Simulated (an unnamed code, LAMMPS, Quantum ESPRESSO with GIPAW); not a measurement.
# Si5Al6H4O21: predicting 29Si parameters site by site

The model is a hydrous aluminosilicate glass of 36 atoms, Si5Al6H4O21, relaxed by DFT.

```
Si Al H O
1.0
     7.60716   -0.54272    0.45171
    -0.54272    7.64379   -0.11527
     0.45171   -0.11527    7.60080
Si Al H O
5 6 4 21
Cartesian
  5.1645 0.5023 3.9326
  1.5108 7.0485 5.4438
  2.8886 3.0472 0.5887
  0.6219 6.2121 2.6730
  2.8266 2.7040 3.5181
  4.0928 5.3852 4.7825
  3.6968 5.4747 1.9699
  1.0982 2.3318 6.2143
  6.7499 -0.2353 1.3475
  6.9120 4.3470 5.5140
  5.9741 1.5163 6.7685
  3.4872 1.1372 6.8697
  0.8120 5.4609 6.9080
  4.7274 6.0732 -0.0950
  6.8049 1.7853 2.8535
  7.3189 6.3858 1.9927
  2.8547 6.2194 5.6154
  2.3172 2.4022 1.9902
  1.6345 2.6936 4.5579
  6.8993 0.9337 0.0680
  3.9365 1.5191 3.8359
  6.2743 0.9734 2.7212
  4.3825 6.5757 3.3691
  0.3756 5.9654 6.1841
  2.1445 0.7802 6.3842
  2.0875 3.3413 7.2747
  4.2521 1.6990 7.3550
  4.0325 4.1104 0.9039
  5.8191 0.4988 5.3724
  4.6918 6.5561 0.7808
  5.3667 5.0128 5.8287
  7.0825 2.8146 6.3379
  2.0090 5.8345 1.9589
  0.9083 7.2685 3.9519
  -0.1652 4.9718 3.3981
  3.6378 4.1733 3.5491
```

Atoms are numbered through the whole cell, in this order.

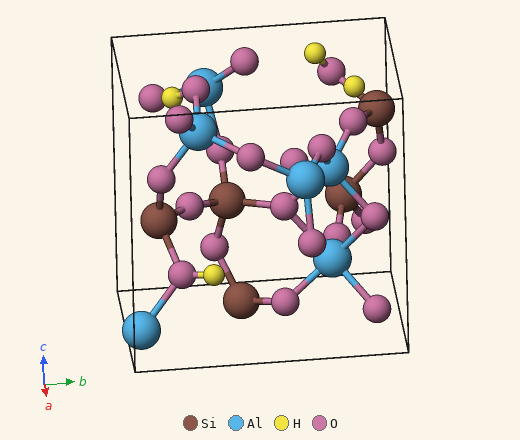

The relaxed model (silicon brown, aluminium blue, hydrogen yellow, oxygen pink). Bonds to atoms that aren't drawn are left out. Some periodic images of atoms are drawn too.

```csv
atom,surroundings,further,mean bond (Å),bridge angle (°)
Si1,Q4,"next 4 Al, 1 Si (an anion bridges three)",1.635,143
Si2,Q4,"next 3 Al, 1 Si",1.638,131
Si3,Q4,"next 3 Al, 1 Si",1.647,128
Si4,Q4,"next 3 Al, 1 Si",1.637,144
Si5,Q4,"next 3 Al, 2 Si (an anion bridges three)",1.638,148
```

Q: Estimate the NMR parameters of these atoms (PBE; GIPAW shieldings, PAW field gradients).

To turn shieldings into shifts, lines fitted to measured solids are used. 29Si: δ = (307.6 − σ) / 1.246, zero at TMS, fitted to 11 measured sites in Al2Si2O5(OH)4, Al2SiO5, BaSiO3, Li2Si2O5, LiAlSi2O6, Mg3Si4O10(OH)2, Na2Si2O5, SiO2 and SrLi2SiO4 and others, with a scatter of 1.4 ppm (standard error over the points kept). Those crystals were relaxed in atoms and cell by the unnamed code on the PAW set used for this model (soft_1). The σ that goes into the line is σ_iso plus the shape term of a spherical sample, 7.5 ppm here. No line is used for 1H: its fit to 5 measured sites scatters by 1.0 ppm, over our bar. The silicon line rests on four-coordinate oxides alone.

σ_iso holds no macroscopic shape term. These nuclei have spin ½ and no quadrupolar coupling.

```csv
atom,σ_iso (ppm),span (ppm),δ_iso (ppm)
Si1,422.6,95.8,-98.4
Si2,407.8,101.3,-86.5
Si3,403.6,119.0,-83.1
Si4,418.7,75.8,-95.2
Si5,425.1,99.8,-100.4
```

Over the 5 sites of class Q4, δ_iso falls with the mean bridging angle, by 0.85 ppm for each degree (correlation -0.99; few points, so a rough guide). The shares of structural units belong to this one small cell, cooled at 50 K/ps, and are not those of a real glass. The protons were placed by hand on the quenched network, so some sit on bridging oxygens, where a real glass might have hydrolysed the bridge. The k mesh (2×2×2, shifted) is coarse and was not converged for this cell. The reference line of 29Si has a scatter of 1.4 ppm.

Wall times in the study that this comes from, which may hold more runs than are used here (PBE, Al6Si5H4O21, 36 atoms, k-mesh 2×2×2), on shared hosts:

| program | run | cutoff | hardware | wall time |
| --- | --- | --- | --- | --- |
| unnamed code | SCF and fields at the nuclei | 420 eV | 8 threads of Arm Neoverse V1 | 7.3 s |

Each time is that of one step. Some steps read the files of earlier runs, which need not all be listed here.

[Logs are printed without paths, hosts, clocks, repeated set-up lines and the standing remarks that a program may print on its own settings, such as how far it seeks lower states.]

[Hosts, paths, dates, database ids (printed as entryN), source tags and the programs' standing remarks are cut or masked in the printed files.]

[Where a shifted k mesh is named, it is that of the shielding runs; field gradients and relaxations by the unnamed code can have run on the unshifted mesh.]

[This study's Quantum ESPRESSO runs used a patched development version (8.0dev).]
